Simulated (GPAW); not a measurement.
## Property calculation of BNH₆

- system: BNH₆, SMILES [BH3-][NH3+]
- method: optPBE-vdW/dzp, RKS, scalar-relativistic datasets (GPAW 26.7.0)

The geometry comes from this level: PBE0-D4/def2-TZVP.

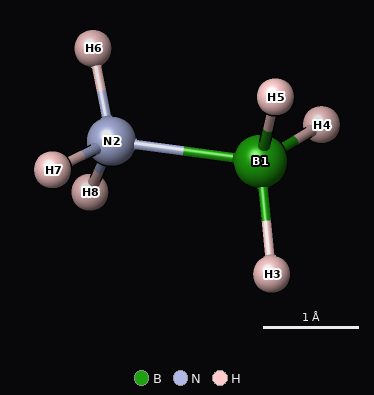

The structure (ball-and-stick view, seen at a tilt; atoms are numbered from 1 in the order of the input).

**Input file (gs.py)**
```python
from ase.io import read
from gpaw import GPAW

# Atomic positions
system = read('gs.xyz')
system.center(vacuum=5.0)

# GPAW settings
calc = GPAW(mode='lcao',
            basis='dzp',
            h=0.18,
            xc={'name': 'optPBE-vdW', 'backend': 'libvdwxc'},
            maxiter=100,
            txt='-')
system.calc = calc

energy = system.get_potential_energy()
print(f'Energy                  {energy:.5f} eV')
forces = system.get_forces()
print('Forces (eV/Ang)')
for symbol, f in zip(system.symbols, forces):
    print(f'{symbol:2} {f[0]:9.4f} {f[1]:9.4f} {f[2]:9.4f}')
homo, lumo = calc.get_homo_lumo()
print(f'HOMO: {homo:.3f} eV')
print(f'LUMO: {lumo:.3f} eV')
print(f'Gap: {lumo - homo:.3f} eV')
```

**File gs.xyz**
```
8

B     -0.191300     0.250800    -0.775400
N      0.206500    -0.255100     0.731700
H     -0.078200    -0.728400    -1.481000
H     -1.332600     0.649700    -0.687200
H      0.604400     1.126600    -1.038400
H      0.140800     0.507000     1.398700
H      1.156600    -0.611300     0.755300
H     -0.414000    -0.996500     1.040500
```

Run on 1 thread of Intel Xeon (Sapphire Rapids), 64 GiB of memory available, shared host.

Launch command:
```bash
python3 gs.py
```

**What the program printed**
```
__  _  _
 | _ |_)|_||  |
 |__||  | ||/\| - 26.7.0

units:  Angstrom and eV
cores:  1
OpenMP: False

Versions:
  Python: 3.12.14
  ASE:    3.29.0
  Numpy:  2.5.5
  Scipy:  1.18.1
  Libxc:  7.0.0

        _gpaw.cpython-312-x86_64-linux-gnu.so

Input parameters:
  mode=LCAO(),
  basis={'default': 'dzp'},
  h=0.18,
  maxiter=100,
  xc=XC(name='optPBE-vdW', backend='libvdwxc')
        .------------------------------.
       /|                              |
      / |                              |
     /  |                              |
    /   |                              |
   /    |                              |
  /     |                              |
 *      |                              |
 |      |                              |
 |      |            H                 |
 |      |                              |
 |      |          H N H               |
 |      |        H  B H                |
 |      |                              |
 |      |           H                  |
 |      |                              |
 |      .------------------------------.
 |     /                              /
 |    /                              /
 |   /                              /
 |  /                              /
 | /                              /
 |/                              /
 *------------------------------*

Atoms  # Å, Bohr magnetons
|   | symbol |        x |        y |        z |    initial magnetic moments |
|---|--------|----------|----------|----------|-----------------------------|
| 0 |      B | 6.141300 | 6.247300 | 5.705600 | ( 0.0000,  0.0000,  0.0000) |
| 1 |      N | 6.539100 | 5.741400 | 7.212700 | ( 0.0000,  0.0000,  0.0000) |
| 2 |      H | 6.254400 | 5.268100 | 5.000000 | ( 0.0000,  0.0000,  0.0000) |
| 3 |      H | 5.000000 | 6.646200 | 5.793800 | ( 0.0000,  0.0000,  0.0000) |
| 4 |      H | 6.937000 | 7.123100 | 5.442600 | ( 0.0000,  0.0000,  0.0000) |
| 5 |      H | 6.473400 | 6.503500 | 7.879700 | ( 0.0000,  0.0000,  0.0000) |
| 6 |      H | 7.489200 | 5.385200 | 7.236300 | ( 0.0000,  0.0000,  0.0000) |
| 7 |      H | 5.918600 | 5.000000 | 7.521500 | ( 0.0000,  0.0000,  0.0000) |

Unit cell  # Å
| periodic |         x |         y |         z |   lengths |    angles |
|----------|-----------|-----------|-----------|-----------|-----------|
|       no | 12.489200 |  0.000000 |  0.000000 | 12.489200 | 90.000000 |
|       no |  0.000000 | 12.123100 |  0.000000 | 12.123100 | 90.000000 |
|       no |  0.000000 |  0.000000 | 12.879700 | 12.879700 | 90.000000 |

Number of symmetries: 1
Symmetry operations  # r_c * U_cc + t_c -> r_c
|   | kind |            matrix            |
|---|------|------------------------------|
| 0 |  E   |  1, 0, 0,  0, 1, 0,  0, 0, 1 |

BZ-sampling:
  Number of BZ points: 1
  Number of IBZ points: 1

  Monkhorst-Pack size: [1, 1, 1]
  Monkhorst-Pack shift: [0, 0, 0]

K-points  # in reciprocal-cell coordinates
|   |                                coordinates |     weight |
|---|--------------------------------------------|------------|
| 0 | (  0.00000000,   0.00000000,   0.00000000) | 1.00000000 |

basis functions: 56
Spin-components: 1 (collinear spins)
Bands:           13
Projectors:      28
Spin-degeneracy: 2
Datatype:        <class 'float'>

  Storage: CPU
  Wave functions: 5_824 bytes (5_824 per core)

Parallelization:
  kpt:    1
  domain: 1
  band:   1

Density:
  Valence electrons: 14.0
  Components: 1
  Grid points: [68 68 72]
  Charge: 0.0  # |e|

Potential:
  Grid points: [68 68 72]

species:
  B:
    name:    Boron
    Z:       5.0
    valence: 3
    core:    2
    charge:  0.0  # [|e|]
    file:    B.PBE.gz
    compensation charges:
      type: gauss
      rc: 0.20  # [Å]
      lmax: 2
    cutoffs:
      filter: 1.14  # [Å]
      core: 1.38  # [Å]
    projectors
    | kind |    occ | energy [eV] | rcut [Å] |
    |------|--------|-------------|----------|
    |   2s |  2.000 |      -9.443 |    0.635 |
    |   2p |  1.000 |      -3.606 |    0.635 |
    |    s |        |      17.768 |    0.635 |
    |    p |        |      23.605 |    0.635 |
    |    d |        |       0.000 |    0.635 |

    LCAO basis set for B:
      Name: dzp
      File: B.dzp.basis.gz
      Number of radial functions: 5
      Number of spherical harmonics: 13
        l=0, rc=6.6719 Bohr: 2s-sz confined orbital
        l=1, rc=8.2188 Bohr: 2p-sz confined orbital
        l=0, rc=3.7500 Bohr: 2s-dz split-valence wave
        l=1, rc=4.6094 Bohr: 2p-dz split-valence wave
        l=2, rc=8.2188 Bohr: d-type Gaussian polarization
      Number of RI-basis functions 0

  N:
    name:    Nitrogen
    Z:       7.0
    valence: 5
    core:    2
    charge:  0.0  # [|e|]
    file:    N.PBE.gz
    compensation charges:
      type: gauss
      rc: 0.18  # [Å]
      lmax: 2
    cutoffs:
      filter: 1.11  # [Å]
      core: 0.96  # [Å]
    projectors
    | kind |    occ | energy [eV] | rcut [Å] |
    |------|--------|-------------|----------|
    |   2s |  2.000 |     -18.583 |    0.603 |
    |   2p |  3.000 |      -7.089 |    0.529 |
    |    s |        |       8.629 |    0.603 |
    |    p |        |      20.123 |    0.529 |
    |    d |        |       0.000 |    0.577 |

    LCAO basis set for N:
      Name: dzp
      File: N.dzp.basis.gz
      Number of radial functions: 5
      Number of spherical harmonics: 13
        l=0, rc=4.8594 Bohr: 2s-sz confined orbital
        l=1, rc=6.0625 Bohr: 2p-sz confined orbital
        l=0, rc=2.6094 Bohr: 2s-dz split-valence wave
        l=1, rc=3.2656 Bohr: 2p-dz split-valence wave
        l=2, rc=6.0625 Bohr: d-type Gaussian polarization
      Number of RI-basis functions 0

  H:
    name:    Hydrogen
    Z:       1.0
    valence: 1
    core:    0
    charge:  0.0  # [|e|]
    file:    H.PBE.gz
    compensation charges:
      type: gauss
      rc: 0.15  # [Å]
      lmax: 2
    cutoffs:
      filter: 0.85  # [Å]
      core: 0.53  # [Å]
    projectors
    | kind |    occ | energy [eV] | rcut [Å] |
    |------|--------|-------------|----------|
    |   1s |  1.000 |      -6.494 |    0.476 |
    |    s |        |      20.717 |    0.476 |
    |    p |        |       0.000 |    0.476 |

    LCAO basis set for H:
      Name: dzp
      File: H.dzp.basis.gz
      Number of radial functions: 3
      Number of spherical harmonics: 5
        l=0, rc=6.4219 Bohr: 1s-sz confined orbital
        l=0, rc=3.6094 Bohr: 1s-dz split-valence wave
        l=1, rc=6.4219 Bohr: p-type Gaussian polarization
      Number of RI-basis functions 0

Reference energy: -2226.152045  # eV

eigensolver:
  <gpaw.new.lcao.eigensolver.LCAOEigensolver object at 0x7e1e733c85c0>
density mixing:
  MSR1-Mixer
  Pratt-step length: 0.05
  Maximum mixing coefficient: 0.75
  Old densities: 10
  SVD Regularization: 0.005
  Good broyden scale: 1.0
  Trust region scale: 1.0
  Backstep threshold: 4.0
  History deletion threshold: 6.0
  Fourier metric: weight=20.0, sigma=0.015

occupation numbers:
  # Zero width

FastPoissonSolver using
    Stencil: 6*3+1=19 point O(h^6) finite-difference Laplacian
    FFT axes: []
    FST axes: [np.int64(0), np.int64(1), np.int64(2)]

xc functional:
  name: vdW-optPBE with libvdwxc
  Mode: serial
  Semilocal: GGA_X_OPTPBE_VDW+LDA_C_PW with 2 nearest neighbor stencil
  Corresponding non-local functional: vdW-DF
  Local blocksize: 136 x 136 x 144
  PAW datasets: PBE
interpolation: tri-quintic # 5. degree polynomial

        .------------------------------.
       /|                              |
      / |                              |
     /  |                              |
    /   |                              |
   /    |                              |
  /     |                              |
 *      |                              |
 |      |                              |
 |      |            H                 |
 |      |                              |
 |      |          H N H               |
 |      |        H  B H                |
 |      |                              |
 |      |           H                  |
 |      |                              |
 |      .------------------------------.
 |     /                              /
 |    /                              /
 |   /                              /
 |  /                              /
 | /                              /
 |/                              /
 *------------------------------*

Atoms  # Å, Bohr magnetons
|   | symbol |        x |        y |        z |    initial magnetic moments |
|---|--------|----------|----------|----------|-----------------------------|
| 0 |      B | 6.141300 | 6.247300 | 5.705600 | ( 0.0000,  0.0000,  0.0000) |
| 1 |      N | 6.539100 | 5.741400 | 7.212700 | ( 0.0000,  0.0000,  0.0000) |
| 2 |      H | 6.254400 | 5.268100 | 5.000000 | ( 0.0000,  0.0000,  0.0000) |
| 3 |      H | 5.000000 | 6.646200 | 5.793800 | ( 0.0000,  0.0000,  0.0000) |
| 4 |      H | 6.937000 | 7.123100 | 5.442600 | ( 0.0000,  0.0000,  0.0000) |
| 5 |      H | 6.473400 | 6.503500 | 7.879700 | ( 0.0000,  0.0000,  0.0000) |
| 6 |      H | 7.489200 | 5.385200 | 7.236300 | ( 0.0000,  0.0000,  0.0000) |
| 7 |      H | 5.918600 | 5.000000 | 7.521500 | ( 0.0000,  0.0000,  0.0000) |

Unit cell  # Å
| periodic |         x |         y |         z |   lengths |    angles |
|----------|-----------|-----------|-----------|-----------|-----------|
|       no | 12.489200 |  0.000000 |  0.000000 | 12.489200 | 90.000000 |
|       no |  0.000000 | 12.123100 |  0.000000 | 12.123100 | 90.000000 |
|       no |  0.000000 |  0.000000 | 12.879700 | 12.879700 | 90.000000 |

Number of symmetries: 1
Symmetry operations  # r_c * U_cc + t_c -> r_c
|   | kind |            matrix            |
|---|------|------------------------------|
| 0 |  E   |  1, 0, 0,  0, 1, 0,  0, 0, 1 |

BZ-sampling:
  Number of BZ points: 1
  Number of IBZ points: 1

  Monkhorst-Pack size: [1, 1, 1]
  Monkhorst-Pack shift: [0, 0, 0]

K-points  # in reciprocal-cell coordinates
|   |                                coordinates |     weight |
|---|--------------------------------------------|------------|
| 0 | (  0.00000000,   0.00000000,   0.00000000) | 1.00000000 |

basis functions: 56
Spin-components: 1 (collinear spins)
Bands:           13
Projectors:      28
Spin-degeneracy: 2
Datatype:        <class 'float'>

  Storage: CPU
  Wave functions: 5_824 bytes (5_824 per core)

Parallelization:
  kpt:    1
  domain: 1
  band:   1

Density:
  Valence electrons: 14.0
  Components: 1
  Grid points: [68 68 72]
  Charge: 0.0  # |e|

Potential:
  Grid points: [68 68 72]

species:
  B:
    name:    Boron
    Z:       5.0
    valence: 3
    core:    2
    charge:  0.0  # [|e|]
    file:    B.PBE.gz
    compensation charges:
      type: gauss
      rc: 0.20  # [Å]
      lmax: 2
    cutoffs:
      filter: 1.14  # [Å]
      core: 1.38  # [Å]
    projectors
    | kind |    occ | energy [eV] | rcut [Å] |
    |------|--------|-------------|----------|
    |   2s |  2.000 |      -9.443 |    0.635 |
    |   2p |  1.000 |      -3.606 |    0.635 |
    |    s |        |      17.768 |    0.635 |
    |    p |        |      23.605 |    0.635 |
    |    d |        |       0.000 |    0.635 |

    LCAO basis set for B:
      Name: dzp
      File: B.dzp.basis.gz
      Number of radial functions: 5
      Number of spherical harmonics: 13
        l=0, rc=6.6719 Bohr: 2s-sz confined orbital
        l=1, rc=8.2188 Bohr: 2p-sz confined orbital
        l=0, rc=3.7500 Bohr: 2s-dz split-valence wave
        l=1, rc=4.6094 Bohr: 2p-dz split-valence wave
        l=2, rc=8.2188 Bohr: d-type Gaussian polarization
      Number of RI-basis functions 0

  N:
    name:    Nitrogen
    Z:       7.0
    valence: 5
    core:    2
    charge:  0.0  # [|e|]
    file:    N.PBE.gz
    compensation charges:
      type: gauss
      rc: 0.18  # [Å]
      lmax: 2
    cutoffs:
      filter: 1.11  # [Å]
      core: 0.96  # [Å]
    projectors
    | kind |    occ | energy [eV] | rcut [Å] |
    |------|--------|-------------|----------|
    |   2s |  2.000 |     -18.583 |    0.603 |
    |   2p |  3.000 |      -7.089 |    0.529 |
    |    s |        |       8.629 |    0.603 |
    |    p |        |      20.123 |    0.529 |
    |    d |        |       0.000 |    0.577 |

    LCAO basis set for N:
      Name: dzp
      File: N.dzp.basis.gz
      Number of radial functions: 5
      Number of spherical harmonics: 13
        l=0, rc=4.8594 Bohr: 2s-sz confined orbital
        l=1, rc=6.0625 Bohr: 2p-sz confined orbital
        l=0, rc=2.6094 Bohr: 2s-dz split-valence wave
        l=1, rc=3.2656 Bohr: 2p-dz split-valence wave
        l=2, rc=6.0625 Bohr: d-type Gaussian polarization
      Number of RI-basis functions 0

  H:
    name:    Hydrogen
    Z:       1.0
    valence: 1
    core:    0
    charge:  0.0  # [|e|]
    file:    H.PBE.gz
    compensation charges:
      type: gauss
      rc: 0.15  # [Å]
      lmax: 2
    cutoffs:
      filter: 0.85  # [Å]
      core: 0.53  # [Å]
    projectors
    | kind |    occ | energy [eV] | rcut [Å] |
    |------|--------|-------------|----------|
    |   1s |  1.000 |      -6.494 |    0.476 |
    |    s |        |      20.717 |    0.476 |
    |    p |        |       0.000 |    0.476 |

    LCAO basis set for H:
      Name: dzp
      File: H.dzp.basis.gz
      Number of radial functions: 3
      Number of spherical harmonics: 5
        l=0, rc=6.4219 Bohr: 1s-sz confined orbital
        l=0, rc=3.6094 Bohr: 1s-dz split-valence wave
        l=1, rc=6.4219 Bohr: p-type Gaussian polarization
      Number of RI-basis functions 0

Reference energy: -2226.152045  # eV

eigensolver:
  <gpaw.new.lcao.eigensolver.LCAOEigensolver object at 0x7e1e73270f80>
density mixing:
  MSR1-Mixer
  Pratt-step length: 0.05
  Maximum mixing coefficient: 0.75
  Old densities: 10
  SVD Regularization: 0.005
  Good broyden scale: 1.0
  Trust region scale: 1.0
  Backstep threshold: 4.0
  History deletion threshold: 6.0
  Fourier metric: weight=20.0, sigma=0.015

occupation numbers:
  # Zero width

FastPoissonSolver using
    Stencil: 6*3+1=19 point O(h^6) finite-difference Laplacian
    FFT axes: []
    FST axes: [np.int64(0), np.int64(1), np.int64(2)]

xc functional:
  name: vdW-optPBE with libvdwxc
  Mode: serial
  Semilocal: GGA_X_OPTPBE_VDW+LDA_C_PW with 2 nearest neighbor stencil
  Corresponding non-local functional: vdW-DF
  Local blocksize: 136 x 136 x 144
  PAW datasets: PBE
interpolation: tri-quintic # 5. degree polynomial

Initialization done in: 13.371 s

convergence criteria:
- Maximum [total energy] change in last 3 cyles: 0.0005 eV / valence electron
- Maximum integral of absolute [dens]ity change: 0.0001 electrons / valence electron
- Maximum integral of absolute [eigenst]ate change: 4e-08 eV^2 / valence electron
maximum number of iterations: 100

SCF iterations
|iter     |     time |      energy | eigst |  dens |
|---------|----------|-------------|-------|-------|
|iter:   1| 00:00:13 |  -45.961212 |      c|       |
|iter:   2| 00:00:17 |  -45.449555 |      c| -0.60 |
|iter:   3| 00:00:21 |  -42.784931 |      c| -0.64 |
|iter:   4| 00:00:25 |  -42.749621 |      c| -1.29 |
|iter:   5| 00:00:28 |  -42.748478 |      c| -1.81 |
|iter:   6| 00:00:32 |  -42.748383c|      c| -2.35 |
|iter:   7| 00:00:36 |  -42.748372c|      c| -2.92 |
|iter:   8| 00:00:40 |  -42.748372c|      c| -3.62 |
|iter:   9| 00:00:43 |  -42.748372c|      c| -4.35c|

Converged in 9 steps
SCF loop duration: 29.868 s (3.319 s/step)
Energy contributions relative to reference atoms: (reference = -2226.152045)

Energy contributions:
  Kinetic:          31.007301
  Coulomb:         -34.344371
  Zero:              0.254340
  External:          0.000000
  Xc:              -39.665642
  Entropy:           0.000000
  Spinorbit:         0.000000
  ----------------------------
  Free energy:     -42.748372
  Extrapolated:    -42.748372

dipole moment: (0.276012, -0.351119, 1.045238)  # |e|*Ang

Fermi level: -3.281
Eigenvalues  # (at kpt = [0.000, 0.000, 0.000])
| band index |      eig [eV] | occ [0-2] |
|------------|---------------|-----------|
|          0 |       -23.942 |     2.000 |
|          1 |       -13.828 |     2.000 |
|          2 |       -13.825 |     2.000 |
|          3 |       -12.572 |     2.000 |
|          4 |        -8.576 |     2.000 |
|          5 |        -6.457 |     2.000 |
|          6 |        -6.456 |     2.000 |
|          7 |        -0.106 |     0.000 |
|          8 |         1.936 |     0.000 |
|          9 |         1.939 |     0.000 |
|         10 |         3.889 |     0.000 |
|         11 |         4.395 |     0.000 |
|         12 |         5.146 |     0.000 |

Gap: 6.350 eV
Transition (v -> c):
  (s=0, k=0, n=6, [0.00, 0.00, 0.00]) -> (s=0, k=0, n=7, [0.00, 0.00, 0.00])
No difference between direct/indirect transitions
vacuum-level: 0.000  # V
Energy                  -42.74837 eV

Forces  # eV/Ang
|        x |        y |        z |
|----------|----------|----------|
|  0.04503 | -0.06060 |  0.17737 |  # B    0
| -0.21654 |  0.23027 | -0.86363 |  # N    1
|  0.05750 | -0.42503 | -0.29468 |  # H    2
| -0.48597 |  0.16970 |  0.04692 |  # H    3
|  0.34950 |  0.37587 | -0.10439 |  # H    4
| -0.05298 |  0.68625 |  0.63594 |  # H    5
|  0.87076 | -0.34005 |  0.05131 |  # H    6
| -0.54912 | -0.67839 |  0.31341 |  # H    7

Force computation time: 0.258  # s
Forces (eV/Ang)
B     0.0450   -0.0606    0.1774
N    -0.2165    0.2303   -0.8636
H     0.0575   -0.4250   -0.2947
H    -0.4860    0.1697    0.0469
H     0.3495    0.3759   -0.1044
H    -0.0530    0.6863    0.6359
H     0.8708   -0.3400    0.0513
H    -0.5491   -0.6784    0.3134
HOMO: -6.456 eV
LUMO: -0.106 eV
Gap: 6.350 eV
```

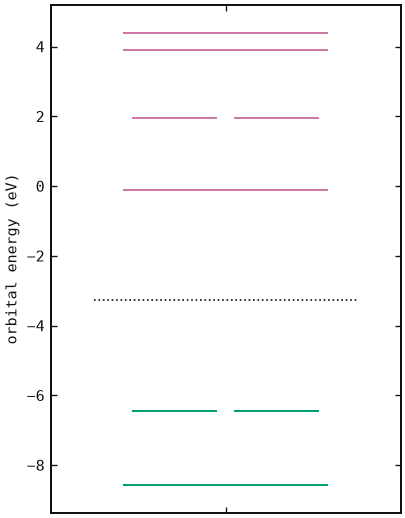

Orbital energies near the frontier; the dotted line parts filled from empty levels, and levels within 0.02 eV of each other stand side by side. Highest filled −6.46 eV, lowest empty −0.11 eV, 6.35 eV apart.

**Key numbers**

| quantity | value |
| --- | --- |
| outcome | converged |
| energy relative to the program's reference atoms | −42.7484 eV |
| basis functions | 56 |
| largest force | 0.937 eV/Å |
| HOMO | −6.46 eV |
| LUMO | −0.11 eV |
| dipole moment | 5.46 D |
| wall time | 44 s |
| peak memory | 1.7 GiB |
